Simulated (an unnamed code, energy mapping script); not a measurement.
## CrTe2 in the CdI2 structure: J from the energies of magnetic orders

How strongly do the moments of CrTe2 in the CdI2 structure couple under HSE06? The plan is to run several orders and fit a Heisenberg model.

Calculated with the unnamed code; HSE06; plane waves, collinear spin, no spin–orbit coupling.

### 1. Starting point

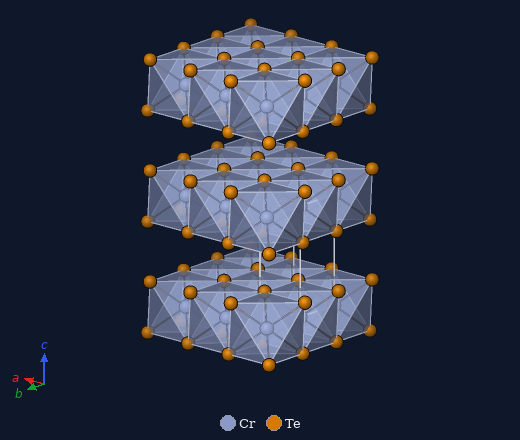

The starting structure, seen from a free direction (chromium light blue, tellurium orange). 2×2×2 cells are drawn. Some periodic images of atoms are drawn too.

This cell was built for the study (CdI2 prototype, lattice guessed from radii), not taken from an experiment; the compound need not form in this structure.

The cell was relaxed beforehand in the unnamed code under PBE with U = 2.8 eV on Cr d, ortho-atomic projectors, D3(BJ) dispersion, from parallel moments.

Exact exchange localises the open shell without a U to choose, and it is dear.

### 2. Order 1: parallel, cell A of 6 atoms

The parallel order is the zero of energy for this cell and mesh.

The input, input.yaml:

```yaml
crystal:
  lattice:
    - [-3.864146512, -2.8373e-05, 0.0]
    - [0.0, 0.0, -5.874184646]
    - [4.9144e-05, -6.692898087, 0.0]
  atoms:
    - { symbol: Cr, position: [0.5, 0.0, 0.5], spin: 3.0 }
    - { symbol: Cr, position: [0.0, 0.0, 0.0], spin: 3.0 }
    - { symbol: Te, position: [0.500000001, 0.736911985, 0.166666666] }
    - { symbol: Te, position: [0.0, 0.736911985, 0.666666666] }
    - { symbol: Te, position: [0.0, 0.263088015, 0.333333334] }
    - { symbol: Te, position: [0.499999999, 0.263088015, 0.833333334] }
magnetization:
  spin_polarized: true
kpoints:
  mp_grid: { grid: [5, 3, 3] }
hamiltonian:
  xc: hse06
scf:
  occupations: { method: fermi_dirac, width: 0.05 }
output:
  eigenvalues: true
```

Launch:

```console
> dft run input.yaml --threads 4 --pin off --max-ram 8192MiB --backend cpu --events-out ev --progress --plain --runs-dir out
```

Numbers of over 12 decimals in the logs are rounded to 6 here.

Output:

```text
Engine: dft, aarch64-unknown-linux-gnu
Pseudopotentials: kind: paw
Pseudopotential: Cr, paw, valence charge 14, recommended cutoff 420 eV (normal), Cr.paw
Pseudopotential: Te, paw, valence charge 16, recommended cutoff 420 eV (normal), Te.paw
Functional definition: HSE06
  parameter a = 0.25
  parameter omega = 0.11/bohr
  exchange = pbe_x - a*pbe_x_sr(omega) + a*exact_x_sr(omega)
  correlation = pbe_c
Crystal: 6 atoms, lattice volume = 151.920 Å³
Basis set: ecut = 420 eV, 2973 PW (Γ)
Bands: 59, of which v1, the nominal top of the filled ones, is band 46 counted from 1 (45 counted from 0)
Symmetry: 8 space group operations
Space group: P-3m1 (ITA 164), of the structure as read, at distance tolerance 5.3e-5 Å
Magnetic group: BNS 164.85 (UNI 1315), of the structure as read, at distance tolerance 5.3e-5 Å
k-points: 15 of 45
Non-local potential: Cr, projectors of the file, l = 0: 3, l = 1: 2, l = 2: 3, l = 3: 1
Non-local potential: Te, projectors of the file, l = 0: 2, l = 1: 2, l = 2: 2, l = 3: 2
PAW form: soft (Blöchl's): semilocal exchange-correlation on the pseudo side does not see the compensation charge
PAW frozen core: Cr, regenerated for the run's functional, and the local potential with it (the file was generated under x = pbe(κ = 0.804, μ = 0.219515), c = pbe(β = 0.066725))
PAW frozen core: Te, regenerated for the run's functional, and the local potential with it (the file was generated under x = pbe(κ = 0.804, μ = 0.219515), c = pbe(β = 0.066725))
PAW one-centre angular grid: Cr, 590 points (default); XC on 64 Gauss nodes
PAW one-centre angular grid: Te, 590 points (default); XC on 64 Gauss nodes
Initial density: superposition of atomic densities (chi_scale 0.1, normalization cell)
Starting moments: Σ|m| = 6 μB on 2 of 6 sites
Initial wavefunctions: pseudopotential atomic-orbital guess
Functional: x = pbe(κ = 0.804, μ = 0.219515), c = pbe(β = 0.066725), warm-up for x = pbe(κ = 0.804, μ = 0.219515) + 0.25 (exact − pbe) at short range (hse, ω = 0.207870 Å⁻¹), c = pbe(β = 0.066725); HSE06 as pw.x's `hse` composes it (authors' and Libxc's form: `xc: wpbeh`)
iter 1 solved again at ethr=3.05e-2 eV; its pass at ethr=1.00e-1 eV (dr2=2.81e1 eV) is discarded
SCF iter   1: F=—  HF=-34678.507089 eV  |F-HF|=—  |Δ(HF+E_count)|=         —  Δρ=1.02e-1 (↑1.02e-1 ↓2.66e-2)  dr2=2.82e1  dr2_m=2.77e0  M=4.082 μB ∫|m|=5.126 μB  β_m=0.30  ethr=3.05e-2  ⟨swp⟩=2.2  Hψ=8424  notcnv=0
preconditioner: auto → Kerker (q_TF=auto, 2.509 Å⁻¹)  [metal: Δε(μ)=0.007 eV  Ē_g=8.087 eV  σ=0.050 eV  W_gap=0.03  n_scr=42 (ndim 8)  ℏωp=18.1 eV  f_vac=0.002  D(μ)=9.83/eV (n_scr^D=96)]
spin=Collinear: Kerker preconditioning applied to the charge; magnetization (m = ρ↑ − ρ↓) channel mixes plain (no charge-response kernel on spin).
SCF iter   2: F=—  HF=-34676.376841 eV  |F-HF|=—  |Δ(HF+E_count)|=    2.13e0  Δρ=2.49e-2 (↑2.49e-2 ↓2.21e-2)  dr2=3.80e0  dr2_m=1.67e-1  M=5.285 μB ∫|m|=6.589 μB  β_m=1.00  ethr=3.05e-2  ⟨swp⟩=3.5  Hψ=3877  notcnv=0
SCF iter   3: F=—  HF=-34676.413643 eV  |F-HF|=—  |Δ(HF+E_count)|=   3.68e-2  Δρ=9.56e-3 (↑9.56e-3 ↓7.80e-3)  dr2=5.94e-1  dr2_m=1.32e-2  M=4.959 μB ∫|m|=6.743 μB  β_m=0.30  ethr=4.13e-3  ⟨swp⟩=3.8  Hψ=3972  notcnv=0  defer=5
SCF iter   4: F=—  HF=-34676.354652 eV  |F-HF|=—  |Δ(HF+E_count)|=   5.90e-2  Δρ=6.74e-3 (↑6.74e-3 ↓3.77e-3)  dr2=2.61e-1  dr2_m=1.01e-2  M=5.096 μB ∫|m|=6.870 μB  β_m=1.00  ethr=6.46e-4  ⟨swp⟩=5.0  Hψ=4507  notcnv=0  defer=15
SCF iter   5: F=—  HF=-34676.363077 eV  |F-HF|=—  |Δ(HF+E_count)|=   8.43e-3  Δρ=1.78e-3 (↑1.78e-3 ↓1.71e-3)  dr2=4.12e-2  dr2_m=6.61e-4  M=5.026 μB ∫|m|=6.919 μB  β_m=1.00  ethr=2.83e-4  ⟨swp⟩=2.9  Hψ=3595  notcnv=0  defer=8
SCF iter   6: F=—  HF=-34676.372409 eV  |F-HF|=—  |Δ(HF+E_count)|=   9.33e-3  Δρ=2.14e-3 (↑2.14e-3 ↓1.09e-3)  dr2=1.73e-2  dr2_m=7.53e-4  M=4.964 μB ∫|m|=6.914 μB  β_m=0.30  ethr=4.48e-5  ⟨swp⟩=4.6  Hψ=4253  notcnv=0  defer=17
Mixer restart at iter 6: flushing history
spin-set hold released at iteration 6 (site moments contracting): the magnetisation degrees of freedom join the quasi-Newton model from the next iteration; the mixer history was flushed
SCF iter   7: F=—  HF=-34676.379536 eV  |F-HF|=—  |Δ(HF+E_count)|=   7.13e-3  Δρ=5.93e-4 (↑5.93e-4 ↓5.18e-4)  dr2=2.05e-3  dr2_m=7.61e-5  M=4.994 μB ∫|m|=6.917 μB  β_m=0.49  ethr=1.88e-5  ⟨swp⟩=2.4  Hψ=3361  notcnv=0  defer=7
SCF iter   8: F=—  HF=-34676.387307 eV  |F-HF|=—  |Δ(HF+E_count)|=   7.77e-3  Δρ=2.19e-3 (↑2.19e-3 ↓6.09e-4)  dr2=1.38e-2  dr2_m=1.05e-3  M=4.967 μB ∫|m|=6.884 μB  β_m=0.47  ethr=2.23e-6  ⟨swp⟩=3.7  Hψ=4143  notcnv=0  defer=6
[...]
eigensolver tolerance schedule: the retry pair's looser diagonalisation over-reported the residual by 0.37 of it (diagonalisation noise at 0.38 of the residual, at the tolerance the schedule requests for it); recorded, not acted on — ethr = c·dr2/N_el stays at c = 1.0e-1
[...]
SCF 1 converged in 18 iterations: F = -34676.387994 eV  dr2 = 2.02e-10
  greatest PAW one-centre occupation: 1.000 electrons in one spin orbital (limit 2), on the Cr atom at site 1 (counted from 0), in its partial waves of l = 0
Initial density: handed on by an earlier stage of this run
Starting moments: Σ|m| = 6 μB on 2 of 6 sites; this step starts from the density that it was given
[...]
Frozen-core exchange: fock
[...]
preconditioner: auto → Kerker (q_TF=auto, 2.509 Å⁻¹)  [metal: Δε(μ)=0.083 eV  Ē_g=9.317 eV  σ=0.050 eV  W_gap=0.39  n_scr=42 (ndim 8)  ℏωp=18.1 eV  f_vac=0.010  D(μ)=1.83/eV (n_scr^D=8)]
spin=Collinear: Kerker preconditioning applied to the charge; magnetization (m = ρ↑ − ρ↓) channel mixes plain (no charge-response kernel on spin).
[...]
SCF iter   5: F=—  HF=-34692.794358 eV  |F-HF|=—  |Δ(HF+E_count)|=   1.30e-3  Δρ=3.27e-4 (↑3.27e-4 ↓2.12e-4)  dr2=2.30e-4  dr2_m=8.04e-5  M=5.398 μB ∫|m|=8.298 μB  β_m=0.96  ethr=2.33e-6  ⟨swp⟩=3.7  Hψ=3704  notcnv=0  defer=2
SCF iter   6: F=—  HF=-34692.794951 eV  |F-HF|=—  |Δ(HF+E_count)|=   5.93e-4  Δρ=3.84e-4 (↑3.84e-4 ↓7.50e-5)  dr2=5.20e-4  dr2_m=3.59e-5  M=5.392 μB ∫|m|=8.344 μB  β_m=0.98  ethr=1.28e-7  ⟨swp⟩=4.1  Hψ=5319  notcnv=0
SCF iter   7: F=-34692.794877 eV  HF=-34692.794919 eV  |F-HF|=4.22e-5  |Δ(HF+E_count)|=   3.19e-5  Δρ=1.34e-4 (↑1.34e-4 ↓2.09e-5)  dr2=4.99e-5  dr2_m=7.67e-6  M=5.388 μB ∫|m|=8.351 μB  ethr=1.28e-7  ⟨swp⟩=3.6  Hψ=3688  notcnv=0  defer=1
SCF 2 stopped early in 7 iterations: F = -34692.794877 eV  dr2 = 4.99e-5
hybrid outer 1: dexx = +2.655e-1 eV, tail = 1.10e-3 eV
Exchange kernel: α = 0.2500, screened, ω = 0.2079 Å⁻¹, Wigner–Seitz truncation, v(0) = 1043.8101 eV·Å³, q-mesh 5×3×3, nearest image of the exchange supercell L = 17.62 Å, pair-density grid 18×27×32, without the augmentation charges, whose exchange is taken in its separable form by FFT convolution over the k-point mesh (sized by the pseudopotential files, 27×40×45 at the most), smooth part of the exact exchange by density-matrix convolution
Frozen-core exchange: fock
SCF iter   1: F=—  HF=-34692.793961 eV  |F-HF|=—  |Δ(HF+E_count)|=         —  Δρ=7.55e-5 (↑7.55e-5 ↓5.13e-5)  dr2=7.98e-6  dr2_m=3.42e-6  M=5.386 μB ∫|m|=8.352 μB  β_m=0.30  ethr=5.99e-6  ⟨swp⟩=4.8  Hψ=4115  notcnv=0
preconditioner: auto → Kerker (q_TF=auto, 2.509 Å⁻¹)  [metal: Δε(μ)=0.104 eV  Ē_g=9.485 eV  σ=0.050 eV  W_gap=0.46  n_scr=42 (ndim 8)  ℏωp=18.1 eV  f_vac=0.010  D(μ)=1.65/eV (n_scr^D=4)]
spin=Collinear: Kerker preconditioning applied to the charge; magnetization (m = ρ↑ − ρ↓) channel mixes plain (no charge-response kernel on spin).
SCF iter   2: F=—  HF=-34692.793977 eV  |F-HF|=—  |Δ(HF+E_count)|=   1.60e-5  Δρ=7.06e-5 (↑7.06e-5 ↓4.25e-5)  dr2=6.80e-6  dr2_m=2.57e-6  M=5.385 μB ∫|m|=8.351 μB  β_m=0.61  ethr=7.23e-9  ⟨swp⟩=4.3  Hψ=5487  notcnv=0
SCF iter   3: F=—  HF=-34692.793980 eV  |F-HF|=—  |Δ(HF+E_count)|=   2.90e-6  Δρ=3.47e-5 (↑3.47e-5 ↓2.61e-5)  dr2=6.46e-6  dr2_m=3.55e-7  M=5.385 μB ∫|m|=8.351 μB  β_m=0.56  ethr=7.23e-9  ⟨swp⟩=4.0  Hψ=3913  notcnv=0  defer=1
SCF iter   4: F=—  HF=-34692.793979 eV  |F-HF|=—  |Δ(HF+E_count)|=   6.84e-7  Δρ=1.63e-5 (↑1.61e-5 ↓1.63e-5)  dr2=2.34e-6  dr2_m=1.04e-7  M=5.385 μB ∫|m|=8.351 μB  β_m=0.78  ethr=6.61e-9  ⟨swp⟩=2.4  Hψ=3186  notcnv=0  defer=12
iter 5 solved again at ethr=1.54e-10 eV; its pass at ethr=2.53e-9 eV (dr2=1.42e-7 eV) is discarded
SCF iter   5: F=—  HF=-34692.793979 eV  |F-HF|=—  |Δ(HF+E_count)|=   1.20e-7  Δρ=9.90e-6 (↑9.90e-6 ↓2.40e-6)  dr2=1.71e-7  dr2_m=3.92e-8  M=5.385 μB ∫|m|=8.350 μB  β_m=0.89  ethr=1.54e-10  ⟨swp⟩=4.6  Hψ=7487  notcnv=0  defer=9
SCF iter   6: F=-34692.793979 eV  HF=-34692.793979 eV  |F-HF|=8.86e-9  |Δ(HF+E_count)|=   4.51e-8  Δρ=2.96e-6 (↑2.96e-6 ↓1.24e-6)  dr2=2.33e-8  dr2_m=4.05e-9  M=5.385 μB ∫|m|=8.350 μB  ethr=1.51e-10  ⟨swp⟩=4.6  Hψ=3970  notcnv=0  defer=14
SCF 3 converged in 6 iterations: F = -34692.793979 eV  dr2 = 2.33e-8
hybrid outer 2: dexx = +1.319e-5 eV, tail = 5.55e-7 eV, Δε = 1.80e-2 eV (about 7.17e-4 eV left of the loop's levels)
this state was not tested for a lower state beside it, because the functional holds exact exchange (a hybrid, or Hartree-Fock), whose exchange loop this test does not read (fock_operator); the stability check (scf.self_checks: high) cannot read this state: a pseudopotential is PAW: the check reads norm-conserving sets alone
hybrid SCF converged: 2 outer / 13 inner (+18 warm-up), last move |dexx| = 1.32e-5 eV, tail = 5.55e-7 eV
Magnetization: 5.3851 μB (48.6926 up, 43.3074 down)
Absolute magnetization: 8.3592 μB (∫|ρ↑−ρ↓|, with the PAW one-centre terms)
Spin contamination: 0.9685 ħ² per cell (⟨S²⟩ above its minimum at these occupations)
Per-site moments (μB) at R_I (Å): [(3.191794, 1.119507), (3.191794, 1.119507), (-0.225187, 1.119507), (-0.225187, 1.119507), (-0.225187, 1.119507), (-0.225187, 1.119507)]
Free energy (F): -34692.793979 eV
Frozen-core exchange: fock
Harris-Foulkes:  -34692.793979 eV  (|F-HF|=8.86e-9)
Internal energy: -34692.780161 eV  (E = F + TS)
E sigma→0 (E₀):  -34692.787070 eV
Entropy (-TS):   -0.013819 eV (-2.303 meV/atom)
Fermi energy:    10.179457 eV
--- Per-component energies (eV) ---
  E_band       = -1635.524385
  E_kinetic    = 1406.856604
  E_local      = -8287.868315  (includes V_loc(G=0)·N_el)
  E_nonlocal   = -1079.349491
  E_hartree    = 4658.896194
  E_xc         = -622.340467
  E_vxc        = -615.580794  (∫ρ·V_xc dr)
  E_exx        = -293.346688  (= α·E_x^exact, valence–valence)
  E_paw        = -20925.512183  (= ΣΔE_a)
  E_vpaw       = -1790.684054  (= ΣTr[D̂ρ^β])
  E_aug_tail   = -0.000019  (compensation charges beyond the density's cutoff)
  E_ewald      = -9549.010503
  E_core_change = -1.105293  (= ΣΔE_core)
  E_smearing   = -0.013819  (= −TS)
  E_closure    = -0.000000  (closes the sum)
  Σ components = -34692.793979   (vs F -34692.793979, Δ=0.00e0)
--- Band table (eV; the first three rows and the last of 30) ---
  k-point 0 ↑: bands = [... 42 lower, 8.0338, 8.0383, 8.1338, 8.5748, 8.8071, 11.6400, 11.6530, 12.0311, ... 9 higher]
  k-point 1 ↑: bands = [... 42 lower, 7.8639, 7.8977, 8.3306, 9.4462, 9.6524, 9.6736, 10.7421, 11.2795, ... 9 higher]
  k-point 2 ↑: bands = [... 42 lower, 8.0447, 8.0589, 8.2416, 9.1923, 9.6744, 10.5502, 11.2139, 11.2278, ... 9 higher]
  k-point 14 ↓: bands = [... 42 lower, 9.3587, 10.0618, 12.8359, 13.2061, 14.0961, 14.1993, 14.2163, 14.4864, ... 9 higher]
```

It took 1.8 min on 4 threads of Arm Neoverse V1, shared host; peak memory 3 GiB.

Spin moment in the sphere by atom:

```tsv
atom	spin moment in the sphere (μB)
Cr1	3.19
Cr2	3.19
Te3	-0.23
Te4	-0.23
Te5	-0.23
Te6	-0.23
```

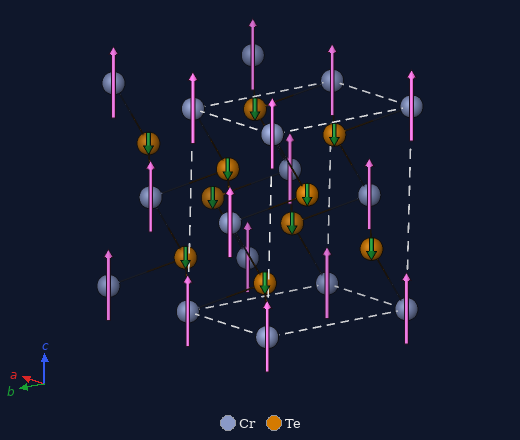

Spin moment in the sphere as arrows, the longest 3.19 μB. Up and down stand for the sign. Arrows give size and sign along the axis of quantisation, drawn up and down the page. Each arrow also spans its atom, so small moments look longer than they are. The two directions have two colours. 2×1×1 cells are drawn. Some periodic images of atoms are drawn too.

The run ends ferromagnetic.

### 3. Run 2 (compensated +−; cell A, 6 atoms)

This order reverses 4 of the 6 neighbours at 3.86 Å and 0 of the 2 neighbours at 5.87 Å, counted for an average magnetic atom.

Edit input.yaml of step 2 so:

```diff
@@ -7,3 +7,3 @@
     - { symbol: Cr, position: [0.5, 0.0, 0.5], spin: 3.0 }
-    - { symbol: Cr, position: [0.0, 0.0, 0.0], spin: 3.0 }
+    - { symbol: Cr, position: [0.0, 0.0, 0.0], spin: -3.0 }
     - { symbol: Te, position: [0.500000001, 0.736911985, 0.166666666] }
```

Output:

```text
[...]
Crystal: 6 atoms, lattice volume = 151.920 Å³
Basis set: ecut = 420 eV, 2973 PW (Γ)
Bands: 59, of which v1, the nominal top of the filled ones, is band 46 counted from 1 (45 counted from 0)
Symmetry: 4 space group operations
[...]
k-points: 15 of 45
[...]
Starting moments: Σ|m| = 6 μB on 2 of 6 sites
Starting magnetic order: antiferromagnet; a translation exchanges its spin sublattices: spin-degenerate at every k-point
[...]
the translation (0.5, 0, 0.5) carries every atom to within crystal.symmetry.tolerance of an atom of its element with the starting moment reversed, but both spin channels are solved: under a hybrid functional one channel is solved only on norm-conserving pseudopotentials (hamiltonian.pseudopotentials.kind)
[...]
SCF iter  20: F=-34676.241369 eV  HF=-34676.241369 eV  |F-HF|=2.18e-11  |Δ(HF+E_count)|=  4.37e-11  Δρ=8.16e-8 (↑5.86e-8 ↓8.16e-8)  dr2=4.47e-11  dr2_m=1.24e-12  M=-0.000 μB ∫|m|=6.292 μB  ethr=1.76e-12  ⟨swp⟩=3.3  Hψ=3408  notcnv=0  defer=2
SCF 1 converged in 20 iterations: F = -34676.241369 eV  dr2 = 4.47e-11
[...]
Frozen-core exchange: fock
[...]
SCF 2 stopped early in 8 iterations: F = -34692.589451 eV  dr2 = 4.23e-5
hybrid outer 1: dexx = +3.027e-1 eV, tail = 1.17e-3 eV
[...]
Frozen-core exchange: fock
[...]
SCF 3 converged in 6 iterations: F = -34692.588339 eV  dr2 = 8.07e-8
[...]
Frozen-core exchange: fock
[...]
SCF 4 converged in 3 iterations: F = -34692.588338 eV  dr2 = 3.87e-8
[...]
Magnetization: -0.0005 μB (45.9998 up, 46.0002 down)
Absolute magnetization: 7.6691 μB (∫|ρ↑−ρ↓|, with the PAW one-centre terms)
[...]
Per-site moments (μB) at R_I (Å): [(3.168063, 1.119507), (-3.168075, 1.119507), (0.058293, 1.119507), (-0.058424, 1.119507), (-0.058424, 1.119507), (0.058293, 1.119507)]
Free energy (F): -34692.588338 eV
Frozen-core exchange: fock
[...]
Internal energy: -34692.554031 eV  (E = F + TS)
E sigma→0 (E₀):  -34692.571184 eV
Entropy (-TS):   -0.034307 eV (-5.718 meV/atom)
Fermi energy:    10.226728 eV
[...]
--- Band table (eV; the first three rows and the last of 30) ---
  k-point 0 ↑: bands = [... 42 lower, 8.6789, 9.2941, 11.3986, 11.4252, 12.3233, 12.4349, 12.6750, 12.9668, ... 9 higher]
  k-point 1 ↑: bands = [... 42 lower, 9.1410, 9.5520, 9.7961, 10.5282, 11.2950, 12.8959, 13.0318, 13.3201, ... 9 higher]
  k-point 2 ↑: bands = [... 42 lower, 9.3141, 9.6442, 10.1639, 10.9693, 10.9749, 12.5924, 12.9290, 13.2231, ... 9 higher]
  k-point 14 ↓: bands = [... 42 lower, 8.2850, 8.8340, 9.3287, 9.7011, 10.2503, 12.1591, 12.6129, 13.5918, ... 9 higher]
```

Elapsed: 2.1 min, on 4 threads; peak memory 2.9 GiB; 8 min of CPU time.

Spin moment in the sphere by atom:

```tsv
atom	spin moment in the sphere (μB)
Cr1	3.17
Cr2	-3.17
Te3	0.06
Te4	-0.06
Te5	-0.06
Te6	0.06
```

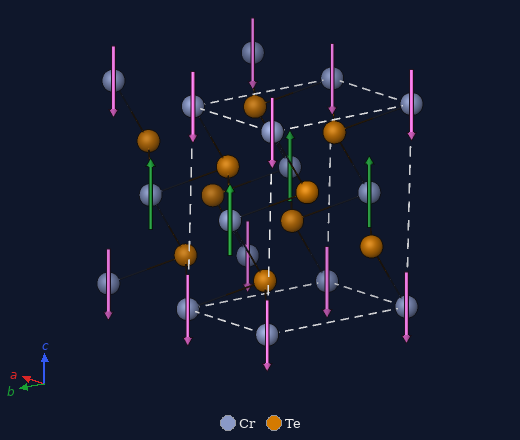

Spin moment in the sphere as arrows, the longest 3.17 μB. Up and down stand for the sign. Arrows give size and sign along the axis of quantisation, drawn up and down the page. The two directions have two colours. 2×1×1 cells are drawn. Some periodic images of atoms are drawn too.

The run ends antiferromagnetic, 107.94 meV a magnetic atom above the parallel order of its cell (energies taken at zero occupation width, not the printed F).

[end of part 1 of 2]

[Logs and program files are shortened in this print: banners, set-up blocks, solver, clock and traceback lines can be left out without a mark of their own.]

[Logs are printed without paths, hosts, clocks, repeated set-up lines and the standing remarks that a program may print on its own settings, such as how far it seeks lower states.]

[Hosts, paths, dates, database ids (printed as entryN), source tags and the programs' standing remarks are cut or masked in the printed files.]

[Where a cell is said to come from a database of computed structures, the database is the Materials Project.]
